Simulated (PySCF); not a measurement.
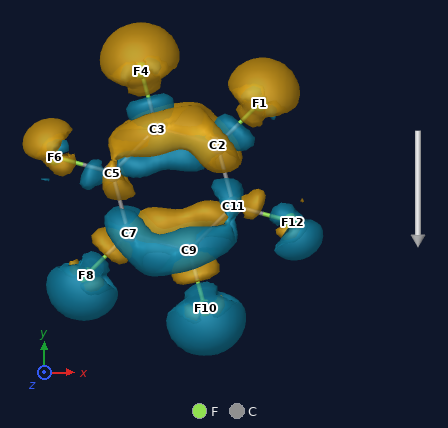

*C6F6, SMILES `Fc1c(F)c(F)c(F)c(F)c1F`. Change of the electron density in a uniform field of 0.21 V/Å along −y (arrow), surfaces at ±0.0015 e/Å³ (yellow: gain, teal: loss).*

PySCF calculation, PBE/def2-SVP, gas phase; geometry: GFN2-xTB. No frequency check shows the geometry to be a minimum. A basis without diffuse functions makes polarisabilities too small.

Q: How large is the response?

A: The induced dipole is 0.78 D (along the field); α along this axis, from the fields in both directions, is 77 bohr³ (11.4 Å³).

Q: Which atoms gain and lose the most charge?

A: Electrons gather most on F4 (Hirshfeld charge changes by −0.012 e) and leave F10 most (+0.012 e); 0.059 electrons are displaced in all.

Run time: the PySCF run behind this (12 atoms in its input) took 54 s on one thread of AMD EPYC 9R14 (Zen 4). The host was shared, so the time is rough.
